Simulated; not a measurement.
Two G0W0 runs on MoS2/MoS2/MoS2 (multilayer of trigonal-prismatic sheets).

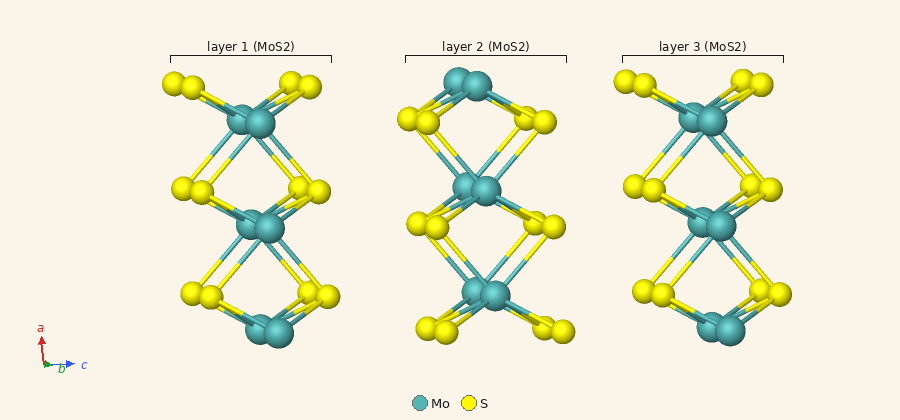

The structure (molybdenum teal, sulfur yellow). 3×2×1 cells are drawn.

The cell holds 9 atoms: 3 Mo and 6 S. Its edges and angles: a = 3.151 Å, b = 3.151 Å, c = 53.700 Å, α = 90.0°, β = 90.0°, γ = 120.0°. Regions: layer 1 (MoS2), 3 atoms (1 Mo and 2 S); layer 2 (MoS2), 3 atoms (1 Mo and 2 S); layer 3 (MoS2), 3 atoms (1 Mo and 2 S). Vacuum lies along c.

```xyz
9
Lattice="3.1509 0.0000 0.0000 -1.5755 2.7288 0.0000 0.0000 0.0000 53.7000" Properties=species:S:1:pos:R:3
Mo    0.0000    1.8192   20.7976
S     1.5755    0.9096   22.3636
S     1.5755    0.9096   19.2298
Mo    1.5755    0.9096   26.8500
S     0.0000    1.8192   28.4153
S     0.0000    1.8192   25.2847
Mo    0.0000    1.8192   32.9024
S     1.5755    0.9096   34.4702
S     1.5755    0.9096   31.3364
```

The structure was relaxed with PBE-D3(BJ). The runs that relaxed it are not among those shown. PAW set soft_2, made with PBE.

The first (start PBE, 9×9×1 mesh, 614 empty bands, screening to 70 eV; 1 × NVIDIA H100 80GB HBM3 (shared by 6 runs) with 3 threads of AMD EPYC 7R13 (Zen 3), shared host) gave, on its mesh: starting gap 1.08 eV, G0W0 gap 1.53 eV, mean of 1 + 4πα/V (set by the cell height) 4.32, 5 min.

Question: The second changes empty bands from 614 to 245 and screening cutoff (eV) from 70.0 to 38. What does it give?

It gave: starting gap 1.08 eV, G0W0 gap 1.48 eV, mean of 1 + 4πα/V (set by the cell height) 4.34, 2.3 min. The G0W0 gap moves by −0.05 eV, +0.00 eV from the start and −0.05 eV from the correction. Σc changes by +0.36 eV at the valence top and +0.31 eV at the conduction bottom, and Σx − Vxc between them by +0.00 eV.

Limits: not at the basis limit; coarse mesh for a sheet; no spin-orbit coupling.

[Paths, hosts, dates, memory and timing lines, banners, echoed tables and standing remarks are left out of the program output.]

[Logs are printed without paths, hosts, clocks, repeated set-up lines and the standing remarks that a program may print on its own settings, such as how far it seeks lower states.]

[Runs of the session that timed out or met a known fault of the program may be left out.]

[Cells called generated may have been cut or substituted from an entry of the Crystallography Open Database or the Materials Project.]

[Hosts, paths, dates, database ids (printed as entryN), source tags and the programs' standing remarks are cut or masked in the printed files.]
